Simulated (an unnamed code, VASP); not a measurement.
# Cross-check of HfS2 (1T-HfS2 monolayer) between VASP and the unnamed code, part 2 of 3

Wanted: the spread between two codes on one cell, functional and k mesh.

VASP 6.6.1 and the unnamed code.

So far: The starting structure; the unnamed code: band structure, PBE with D3(BJ).

**3. VASP: band structure, PBE with D3(BJ)**

Level of this step: PBE with D3(BJ); plane waves and PAW (Hf, S) (VASP).

The same cell, functional, mesh and smearing now go to VASP, with its own data sets and cutoff.

Lines of VASP's logs that name or quote its potential files are left out.

The input, INCAR:

```
SYSTEM = HfS2
PREC = Normal
ENCUT = 350
EDIFF = 1E-06
NELM = 120
ISMEAR = 0
SIGMA = 0.03
LREAL = .FALSE.
ALGO = Fast
GGA = PE
IVDW = 12
NBANDS = 14
LASPH = .TRUE.
LORBIT = 11
LWAVE = .FALSE.
LCHARG = .TRUE.
IDIPOL = 3
LDIPOL = .TRUE.
DIPOL = 0.5 0.5 0.5
LVHAR = .TRUE.
LVACPOTAV = .TRUE.
NEDOS = 1500
LELF = .TRUE.
```

The input, POSCAR:

```
HfS2
1.0
    3.6019805965      0.0000000000      0.0000000000
   -1.8009902983      3.1194067006      0.0000000000
    0.0000000000      0.0000000000     22.0000000000
Hf S
1 2
Direct
    0.0000000000      0.0000000000      0.5000000000
    0.3333333333      0.6666666667      0.4338716141
    0.6666666667      0.3333333333      0.5661283859
```

The input, KPOINTS:

```
Automatic mesh
0
Gamma
12 12 1
0 0 0
```

The input, KPOINTS_OPT:

```
Line mode
14
Line-mode
Reciprocal
  0.00000000   0.00000000   0.00000000 GAMMA
  0.50000000   0.00000000   0.00000000 M

  0.50000000   0.00000000   0.00000000 M
  0.33333333   0.33333333   0.00000000 K

  0.33333333   0.33333333   0.00000000 K
  0.00000000   0.00000000   0.00000000 GAMMA
```

Potentials, in the order of the species: Hf and S (PBE family, release 64).

Command:

```
$ mpirun -np 4 vasp_std
```

Numbers of over 12 decimals in the logs are rounded to 6 here.

The program printed:

```text
[banner, memory and clock lines left out]
running    4 mpi-ranks, on    1 nodes
 distrk:  each k-point on    4 cores,    1 groups
 distr:  one band on    1 cores,    4 groups

 POSCAR found type information on POSCAR HfS
 POSCAR found :  2 types and       3 ions
 LDA part: xc-table for (Slater+PW92), standard interpolation
|                                                                             |
|           W    W    AA    RRRRR   N    N  II  N    N   GGGG   !!!           |
|           W    W   A  A   R    R  NN   N  II  NN   N  G    G  !!!           |
|           W    W  A    A  R    R  N N  N  II  N N  N  G       !!!           |
|           W WW W  AAAAAA  RRRRR   N  N N  II  N  N N  G  GGG   !            |
|           WW  WW  A    A  R   R   N   NN  II  N   NN  G    G                |
|           W    W  A    A  R    R  N    N  II  N    N   GGGG   !!!           |
|                                                                             |
|     The number of bands has been changed from the values supplied in        |
|     The orbitals not found in the WAVECAR file will be initialized with     |
|     random numbers, which is usually adequate. For correlated               |
|     calculations, however, you should redo the groundstate calculation.     |
|     I found NBANDS = 14. Now, NBANDS = 16.                                  |
|                                                                             |

 POSCAR, INCAR and KPOINTS ok, starting setup
 FFT: planning ... GRIDC
 FFT: planning ... GRID_SOFT
 FFT: planning ... GRID
 WAVECAR not read
 entering main loop
       N       E                     dE             d eps       ncg     rms          rms(c)
DAV:   1     0.907556991986E+02    0.90756E+02   -0.40210E+03   616   0.513E+02
DAV:   2    -0.126379674664E+02   -0.10339E+03   -0.94972E+02  1032   0.123E+02
DAV:   3    -0.245548576096E+02   -0.11917E+02   -0.11772E+02   808   0.494E+01
DAV:   4    -0.248082414967E+02   -0.25338E+00   -0.25243E+00   896   0.886E+00
DAV:   5    -0.248145064207E+02   -0.62649E-02   -0.62602E-02   816   0.141E+00    0.154E+01
RMM:   6    -0.231114870523E+02    0.17030E+01   -0.23917E+00   663   0.641E+00    0.882E+00
RMM:   7    -0.229891565635E+02    0.12233E+00   -0.14840E+00   720   0.509E+00    0.276E+00
RMM:   8    -0.229556767524E+02    0.33480E-01   -0.21076E-01   713   0.244E+00    0.776E-01
RMM:   9    -0.229479349327E+02    0.77418E-02   -0.24219E-02   808   0.976E-01    0.364E-01
RMM:  10    -0.229474089020E+02    0.52603E-03   -0.37140E-03   783   0.399E-01    0.107E-01
RMM:  11    -0.229471963207E+02    0.21258E-03   -0.11422E-03   803   0.213E-01    0.137E-01
RMM:  12    -0.229471799249E+02    0.16396E-04   -0.77791E-04   789   0.147E-01    0.650E-02
RMM:  13    -0.229475333092E+02   -0.35338E-03   -0.63444E-04   807   0.112E-01    0.100E-01
RMM:  14    -0.229474978764E+02    0.35433E-04   -0.77564E-05   799   0.521E-02    0.465E-02
RMM:  15    -0.229477068434E+02   -0.20897E-03   -0.48491E-05   809   0.379E-02    0.160E-02
RMM:  16    -0.229477735258E+02   -0.66682E-04   -0.10824E-05   828   0.176E-02    0.112E-02
RMM:  17    -0.229478745987E+02   -0.10107E-03   -0.66907E-06   774   0.109E-02    0.563E-03
RMM:  18    -0.229478978765E+02   -0.23278E-04   -0.13230E-06   639   0.589E-03    0.602E-03
RMM:  19    -0.229479186677E+02   -0.20791E-04   -0.25047E-06   682   0.624E-03    0.211E-03
RMM:  20    -0.229479198295E+02   -0.11619E-05   -0.24218E-07   558   0.275E-03    0.147E-03
RMM:  21    -0.229479215359E+02   -0.17064E-05   -0.10872E-07   529   0.158E-03    0.788E-04
RMM:  22    -0.229479218542E+02   -0.31828E-06   -0.35190E-08   404   0.115E-03
|                                                                             |
|           W    W    AA    RRRRR   N    N  II  N    N   GGGG   !!!           |
|           W    W   A  A   R    R  NN   N  II  NN   N  G    G  !!!           |
|           W    W  A    A  R    R  N N  N  II  N N  N  G       !!!           |
|           W WW W  AAAAAA  RRRRR   N  N N  II  N  N N  G  GGG   !            |
|           WW  WW  A    A  R   R   N   NN  II  N   NN  G    G                |
|           W    W  A    A  R    R  N    N  II  N    N   GGGG   !!!           |
|                                                                             |
|     Did not find any points to average over, which means that no vacuum     |
|     field-free region was found. Please increase the size of  your cell     |
|     in the dimension of the dipole correction to obtain accurate            |
|     workfunction values.                                                    |
|                                                                             |

   1 F= -.23640684E+02 E0= -.23640684E+02  d E =-.220302E-11
 Start KPOINTS_OPT (optional k-point list driver)
k-point batch [1-19\42]
       N       E                     dE             ncg
DAV:   1    -0.538274826984E+03   -0.55475E+04      616
DAV:   2    -0.231559417839E+04   -0.17773E+04      992
DAV:   3    -0.253822634412E+04   -0.22263E+03      864
DAV:   4    -0.254271898384E+04   -0.44926E+01      880
DAV:   5    -0.254284236655E+04   -0.12338E+00      824
DAV:   6    -0.254284672426E+04   -0.43577E-02      848
DAV:   7    -0.254284692384E+04   -0.19958E-03      928
DAV:   8    -0.254284692861E+04   -0.47638E-05      688
DAV:   9    -0.254284692890E+04   -0.29480E-06      688
[...]
k-point batch [39-42\42]
       N       E                     dE             ncg
DAV:   1     0.533138609673E+04   -0.20774E+03      128
DAV:   2     0.499798568297E+04   -0.33340E+03      208
DAV:   3     0.494640740030E+04   -0.51578E+02      176
DAV:   4     0.494514522270E+04   -0.12622E+01      200
DAV:   5     0.494512037106E+04   -0.24852E-01      168
DAV:   6     0.494511880211E+04   -0.15689E-02      208
DAV:   7     0.494511879403E+04   -0.80744E-05      160
DAV:   8     0.494511879389E+04   -0.13999E-06      128
```

From OUTCAR (step 3):

```text
ion  position               nearest neighbor table
   1  0.000  0.000  0.500-   2 2.54   3 2.54   3 2.54   2 2.54   3 2.54   2 2.54
   2  0.333  0.667  0.434-   1 2.54   1 2.54   1 2.54
   3  0.667  0.333  0.566-   1 2.54   1 2.54   1 2.54

  LATTYP: Found a hexagonal cell.
 ALAT       =     3.6019805965
 C/A-ratio  =     6.1077508361

 Subroutine GETGRP returns: Found 12 space group operations
 (whereof 12 operations were pure point group operations)

The static configuration has the point symmetry D_3d.

 Found     19 irreducible k-points:

   k-points           NKPTS =     19   k-points in BZ     NKDIM =     19   number of bands    NBANDS=     16

   dimension x,y,z NGX =    16 NGY =   16 NGZ =  108
   dimension x,y,z NGXF=    32 NGYF=   32 NGZF=  216

   ENCUT  =  350.0 eV  25.72 Ry    5.07 a.u.   5.49  5.49 33.56*2*pi/ulx,y,z

   NELECT =      16.0000    total number of electrons

 k-points in reciprocal lattice and weights: Automatic mesh
   0.00000000  0.00000000  0.00000000       0.007
   0.08333333 -0.00000000  0.00000000       0.042
   0.16666667  0.00000000  0.00000000       0.042
   0.25000000  0.00000000  0.00000000       0.042
   0.33333333  0.00000000  0.00000000       0.042
   0.41666667  0.00000000  0.00000000       0.042
   0.50000000  0.00000000  0.00000000       0.021
   0.08333333  0.08333333  0.00000000       0.042
   0.16666667  0.08333333  0.00000000       0.083
[...]
0.33333333  0.25000000  0.00000000       0.083
   0.33333333  0.33333333  0.00000000       0.014

 dipolmoment           0.000000      0.000000      0.000000 electrons x Angstroem

 average (electrostatic) potential at core
       1 -45.0516       2 -94.1057       3 -94.1057

 E-fermi :  -3.5813

 k-point     1 :       0.0000    0.0000    0.0000
  band No.  band energies     occupation
    ...
      4      -6.3270      2.00000
      5      -6.3270      2.00000
      6      -4.6783      2.00000
      7      -3.7103      2.00000
      8      -3.7103      2.00000
      9      -1.6667      0.00000
     10      -1.6667      0.00000
     11      -0.9770      0.00000
     12       1.6303      0.00000
     13       2.0014      0.00000
    ...

 k-point     2 :       0.0833   -0.0000    0.0000
  band No.  band energies     occupation
    ...
      4      -6.5197      2.00000
      5      -6.2850      2.00000
      6      -4.4979      2.00000
      7      -4.2332      2.00000
      8      -3.9161      2.00000
      9      -1.6435      0.00000
     10      -1.4085      0.00000
     11      -0.8175      0.00000
     12       1.5445      0.00000
     13       1.8745      0.00000
    ...

 k-point     3 :       0.1667    0.0000    0.0000
  band No.  band energies     occupation
    ...
      4      -6.8549      2.00000
      5      -6.1832      2.00000
      6      -5.2531      2.00000
      7      -4.3034      2.00000
      8      -4.2589      2.00000
      9      -1.8163      0.00000
     10      -0.8810      0.00000
     11      -0.4449      0.00000
     12       1.1861      0.00000
     13       1.9205      0.00000
    ...

 Edisp (eV)   -0.69276

  Total       0.02260     0.02260    -0.01569    -0.00000     0.00000    -0.00000
  in kB       0.14645     0.14645    -0.10173    -0.00000     0.00000    -0.00000
  external pressure =        0.06 kB  Pullay stress =        0.00 kB

  energy-cutoff  :      350.00
  volume of cell :      247.19
      direct lattice vectors                 reciprocal lattice vectors
     3.601980596  0.000000000  0.000000000     0.277625038  0.160286890  0.000000000
    -1.800990298  3.119406701  0.000000000     0.000000000  0.320573781  0.000000000
     0.000000000  0.000000000 22.000000000     0.000000000  0.000000000  0.045454545

 POSITION                                       TOTAL-FORCE (eV/Angst)
 -----------------------------------------------------------------------------------
      0.00000      0.00000     11.00000         0.000000      0.000000      0.000000
     -0.00000      2.07960      9.54518        -0.000000      0.000000     -0.005152
      1.80099      1.03980     12.45482        -0.000000      0.000000      0.005152
 -----------------------------------------------------------------------------------
    total drift:                                0.000000      0.000000     -0.000000

  FREE ENERGIE OF THE ION-ELECTRON SYSTEM (eV)
  ---------------------------------------------------
  free  energy   TOTEN  =       -23.6406837160 eV

  energy  without entropy=      -23.6406837160  energy(sigma->0) =      -23.64068372

 vacuum level on the upper side and lower side of the slab         2.604         2.604

 total charge
# of ion       s       p       d       tot
------------------------------------------
    1        0.494   0.658   1.951   3.102
    2        1.342   2.428   0.000   3.770
    3        1.342   2.428   0.000   3.770
--------------------------------------------------
tot          3.178   5.514   1.951  10.643

[... 3 further parts left out ...]
```

**4. Comparison**

Known differences besides the PAW data sets themselves: the data sets hold 38 valence electrons in the unnamed code (default PAW (the set named soft_2) files) and 16 in VASP; the cutoff is 420 eV in the unnamed code and 350 eV in VASP (PREC = Normal). Total energies have different zeros and are not compared.

Compared:

| quantity | unnamed code | VASP | difference |
| --- | --- | --- | --- |
| gap over the path points (eV) | 1.176 | 1.176 | 0.000 |

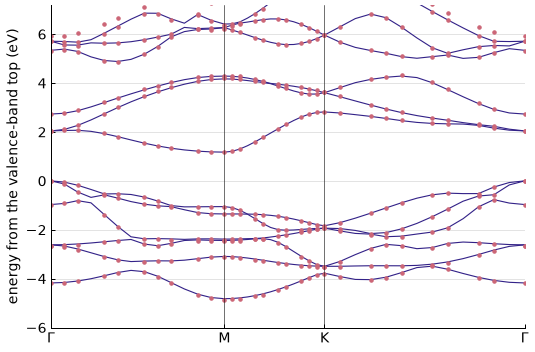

Bands from VASP (lines) and levels from the unnamed code (dots). Dots without a line are higher empty bands that the VASP plot leaves out.

Levels at points of the path, from each program's valence-band top (eV; 4 filled, then empty):

| k (reciprocal lattice) | unnamed code | VASP |
| --- | --- | --- |
| 0.000 0.000 0.000 | -2.65 -0.97 0.00 0.00 2.05 2.05 2.75 | -2.62 -0.97 0.00 0.00 2.04 2.04 2.73 |
| 0.038 0.000 0.000 | -2.64 -0.92 -0.13 -0.05 2.07 2.11 2.78 | -2.61 -0.92 -0.13 -0.05 2.06 2.10 2.77 |
| 0.077 0.000 0.000 | -2.61 -0.81 -0.46 -0.18 2.08 2.27 2.88 | -2.58 -0.81 -0.46 -0.18 2.07 2.27 2.87 |
| 0.154 0.000 0.000 | -2.52 -1.39 -0.57 -0.54 1.94 2.75 3.22 | -2.49 -1.38 -0.57 -0.53 1.93 2.74 3.21 |
| 0.192 0.000 0.000 | -2.47 -1.87 -0.71 -0.53 1.81 3.01 3.40 | -2.44 -1.86 -0.70 -0.53 1.81 3.00 3.39 |
| 0.269 0.000 0.000 | -2.60 -2.39 -0.96 -0.67 1.55 3.46 3.74 | -2.58 -2.37 -0.95 -0.66 1.54 3.45 3.72 |
| 0.308 0.000 0.000 | -2.67 -2.39 -1.03 -0.83 1.43 3.66 3.89 | -2.65 -2.36 -1.02 -0.82 1.43 3.64 3.88 |
| 0.346 0.000 0.000 | -2.57 -2.40 -1.06 -1.01 1.34 3.83 4.04 | -2.56 -2.37 -1.05 -1.01 1.34 3.81 4.02 |
| 0.423 0.000 0.000 | -2.44 -2.39 -1.30 -1.07 1.22 4.10 4.25 | -2.42 -2.37 -1.30 -1.06 1.22 4.07 4.23 |
| 0.462 0.000 0.000 | -2.46 -2.39 -1.34 -1.06 1.19 4.17 4.29 | -2.43 -2.37 -1.34 -1.05 1.19 4.15 4.27 |

At this near-relaxed geometry the largest component of a force difference is 92 meV/Å. Among the levels compared (up to four filled and three empty ones at each point), filled levels agree within 31 meV and empty ones within 28 meV.

**5. Further runs**

The difference is large enough to ask for its cause, so further runs change the set-up of one program at a time, as the table lists.

| run | r.m.s. force difference (meV/Å) |
| --- | --- |
| as above | 43 |
| unnamed code's larger PAW set (cutoff 620 eV) | 47 |
| norm-conserving potentials (cutoff 1143 eV) | 43 |

Wall times of the further runs, in the table's order: the unnamed code 29 s and the unnamed code 59 s, on 2 threads of Arm Neoverse V1, shared host.

**6. The unnamed code: single point, PBE with D3(BJ)**

A single point gives forces, pressure and levels at one fixed geometry, so differences don't come from the geometry; what else differs is listed under the comparison.

The input, input.yaml:

```yaml
crystal:
  lattice:
    - [3.6019806, 0.0, 0.0]
    - [-1.8009903, 3.1194067, 0.0]
    - [0.0, 0.0, 22.0]
  atoms:
    - { symbol: Hf, position: [0.0, 0.0, 0.5] }
    - { symbol: S, position: [0.33333333, 0.66666667, 0.43387161] }
    - { symbol: S, position: [0.66666667, 0.33333333, 0.56612839] }
hamiltonian:
  xc: pbe
  pseudopotentials: { kind: paw }
  dispersion: d3bj
kpoints:
  mp_grid: { grid: [12, 12, 1] }
scf:
  occupations: { method: gaussian, width: 0.03 }
  n_extra_bands: 4
efield:
  axis: 3
  dipole_correction: true
  ramp_width: 0.04
output:
  forces: true
  eigenvalues: true
```

Command:

```
$ dft run input.yaml --threads 2 --pin off --max-ram 4608MiB --backend cpu --events-out ev --progress --plain --runs-dir out
```

The program printed:

```text
[...]
Crystal: 3 atoms, lattice volume = 247.193 Å³
Basis set: ecut = 420 eV, 4765 PW (Γ), exchange–correlation on 50×50×300 points (8 copies of the dense FFT grid, shifted against one another)
Bands: 23, of which v1, the nominal top of the filled ones, is band 19 counted from 1 (18 counted from 0)
Symmetry: 6 space group operations
[...]
k-point 0: bands = [... 15 lower, -4.8191, -3.1391, -2.1715, -2.1715, -0.1220, -0.1220, 0.5787, 3.1442]
  k-point 1: bands = [... 15 lower, -4.7761, -2.9608, -2.6963, -2.3793, -0.0985, 0.1380, 0.7370, 3.0793]
  k-point 2: bands = [... 15 lower, -4.6719, -3.7209, -2.7700, -2.7242, -0.2720, 0.6689, 1.1072, 2.7225]
  k-point 18: bands = [... 15 lower, -5.6888, -4.1131, -4.1130, -4.0250, 0.6627, 1.4489, 1.4489, 3.7951]
[key lines of the parts left out:]
SCF converged after 8 iterations
Free energy (F): -17530.883265 eV
Fermi energy:    -1.583805 eV
Dipole field:    D = -0.000065 V/Å  (p = -0.000089 e·Å, saw-weighted, corrected)
Work function:   Φ+ = 5.7178 eV   Φ− = 5.7164 eV
```

The job ended after 5.8 s (2 threads of Arm Neoverse V1, shared host; peak memory 0.46 GiB).

**7. VASP: single point, PBE with D3(BJ)**

The same cell, functional, mesh and smearing now go to VASP, with its own data sets and cutoff.

The input asks for a relaxation, which ended at its first step since no free force or stress exceeded the threshold; so it serves as a single point.

The input, INCAR:

```
SYSTEM = HfS2
PREC = Normal
ENCUT = 350
EDIFF = 1E-06
NELM = 120
ISMEAR = 0
SIGMA = 0.03
LREAL = .FALSE.
ALGO = Fast
GGA = PE
IVDW = 12
NBANDS = 14
LASPH = .TRUE.
LORBIT = 11
LWAVE = .FALSE.
LCHARG = .FALSE.
KPAR = 4
IBRION = 2
NSW = 30
ISIF = 2
EDIFFG = -0.015
POTIM = 0.4
MAXMIX = 40
IDIPOL = 3
LDIPOL = .TRUE.
DIPOL = 0.5 0.5 0.5
```

POSCAR is that of step 3.

KPOINTS is that of step 3.

Command:

```
$ mpirun -np 4 vasp_std
```

The program printed:

```text
[banner, memory and clock lines left out]
running    4 mpi-ranks, on    1 nodes
[...]
LDA part: xc-table for (Slater+PW92), standard interpolation
 POSCAR, INCAR and KPOINTS ok, starting setup
[...]
entering main loop
       N       E                     dE             d eps       ncg     rms          rms(c)
DAV:   1     0.965325854431E+02    0.96533E+02   -0.40642E+03   532   0.585E+02
DAV:   2    -0.111859817349E+02   -0.10772E+03   -0.10030E+03   916   0.138E+02
DAV:   3    -0.244830851092E+02   -0.13297E+02   -0.13181E+02   724   0.581E+01
DAV:   4    -0.248048778164E+02   -0.32179E+00   -0.32054E+00   724   0.110E+01
[...]
RMM:  19    -0.229479166471E+02   -0.91317E-05   -0.95865E-07   388   0.436E-03    0.833E-04
RMM:  20    -0.229479210536E+02   -0.44065E-05   -0.39004E-07   385   0.304E-03    0.103E-03
RMM:  21    -0.229479215737E+02   -0.52016E-06   -0.81568E-08   302   0.160E-03
   1 F= -.23640683E+02 E0= -.23640683E+02  d E =-.236407E+02
[...]
reached required accuracy - stopping structural energy minimisation
```

OUTCAR, selected parts (step 7):

```text
 Edisp (eV)   -0.69276

  Total       0.02245     0.02245    -0.01560    -0.00000     0.00000    -0.00000
  in kB       0.14554     0.14554    -0.10109    -0.00000     0.00000    -0.00000
  external pressure =        0.06 kB  Pullay stress =        0.00 kB

 POSITION                                       TOTAL-FORCE (eV/Angst)
 -----------------------------------------------------------------------------------
      0.00000      0.00000     11.00000        -0.000000      0.000000      0.000000
     -0.00000      2.07960      9.54518         0.000000      0.000000     -0.004525
      1.80099      1.03980     12.45482        -0.000000      0.000000      0.004525
 -----------------------------------------------------------------------------------
    total drift:                                0.000000      0.000000     -0.000000

  FREE ENERGIE OF THE ION-ELECTRON SYSTEM (eV)
  ---------------------------------------------------
  free  energy   TOTEN  =       -23.6406834355 eV

  energy  without entropy=      -23.6406834355  energy(sigma->0) =      -23.64068344

 reached required accuracy - stopping structural energy minimisation

[... 1 part as in an earlier step ...]

[... 2 further parts left out ...]
[key lines of the parts left out:]
E-fermi :  -3.5416
```

**8. Comparison**

Compared:

| quantity | unnamed code | VASP | difference |
| --- | --- | --- | --- |
| gap on the k mesh (eV) | 1.176 | 1.176 | 0.000 |

At this near-relaxed geometry the largest component of a force difference is 93 meV/Å.

**9. Looking for the cause**

The difference is large enough to ask for its cause, so further runs change the set-up of one program at a time, as the table lists.

| run | r.m.s. force difference (meV/Å) |
| --- | --- |
| as above | 44 |
| unnamed code's larger PAW set (cutoff 620 eV) | 47 |
| norm-conserving potentials (cutoff 1143 eV) | 44 |

Wall times of the further runs, in the table's order: the unnamed code 14 s and the unnamed code 32 s, on 2 threads of Arm Neoverse V1, shared host.

(Continued in part 3 of 3.)

[Lines on the potential files, build, host, timing and source positions are cut from VASP's logs without a mark.]

[Logs are printed without paths, hosts, clocks, repeated set-up lines and the standing remarks that a program may print on its own settings, such as how far it seeks lower states.]

[Hosts, paths, dates, database ids (printed as entryN), source tags and the programs' standing remarks are cut or masked in the printed files.]
